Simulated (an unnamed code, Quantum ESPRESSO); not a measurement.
# BAs, zinc blende or diamond type, strained in the (001) plane: the gap on the mesh at a withheld member of a series

**Set-up.** Quantum ESPRESSO 7.5, PBE, GBRV ultrasoft. The cubic cell is relaxed first; each member is held at its strain in the plane while the axis along [001] relaxes. pwcond (ikind = 0) gives the complex bands along [001] at three points across. Fixed occupations. The series steps biaxial strain in the plane.

```tsv
biaxial strain in the plane	gap on the mesh (eV)
-4 %	0.698
-3 %	0.834
-2 %	0.967
-1 %	1.096
0 %	1.214
1 %	1.013
3 %	0.639
4 %	0.464
```

To predict: What is the gap on the mesh at 2 %?

**Fit.** The rows at 1 % and 3 % give a slope of (0.639 − (1.013))/(3 − (1)) = −0.187, so a straight line gives 0.826 eV. A parabola through these and the row at 0 % gives 0.821 eV.

**Check.** 0.822 eV. The line misses by +0.004 and the parabola by −0.001 eV. Both misses are under 5 % of the step from the nearer row.

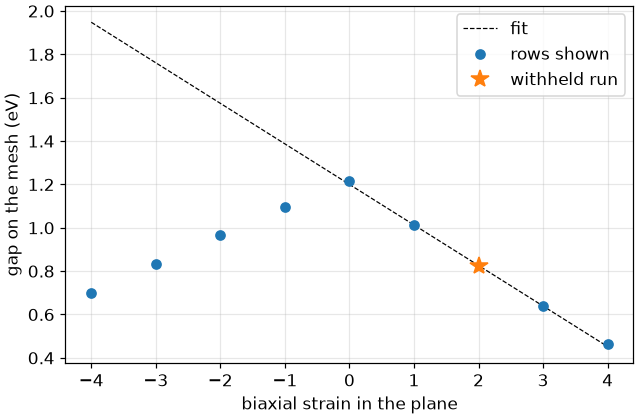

The rows shown, the fit and the withheld run.

**Limits.** Atoms keep their symmetric sites, so polar or tilted distortions are left out; semilocal gaps and decay constants are too small; no spin-orbit coupling; three points across.

Measured cost of this study's runs, whether or not they are used above (PBE, BAs, 4 atoms), all on 4 MPI ranks of Intel Xeon Platinum 8259CL at 2.50GHz (Skylake/Cascade Lake), shared host:

| program | run | k-mesh | cutoff | runs | wall time |
| --- | --- | --- | --- | --- | --- |
| Quantum ESPRESSO's pw.x | cell relaxation | 8×8×6 | 50 Ry | 9 | 27 to 56 s each |
| Quantum ESPRESSO's pw.x | SCF | 8×8×6 | 40 Ry | 9 | 5.9 to 8.1 s each |
| Quantum ESPRESSO's pwcond.x | complex bands | – | – | 9 | 87 s to 1.9 min each |

Each time is that of one step. Some steps read the files of earlier runs, which need not all be listed here.

[Logs are printed without paths, hosts, clocks, repeated set-up lines and the standing remarks that a program may print on its own settings, such as how far it seeks lower states.]
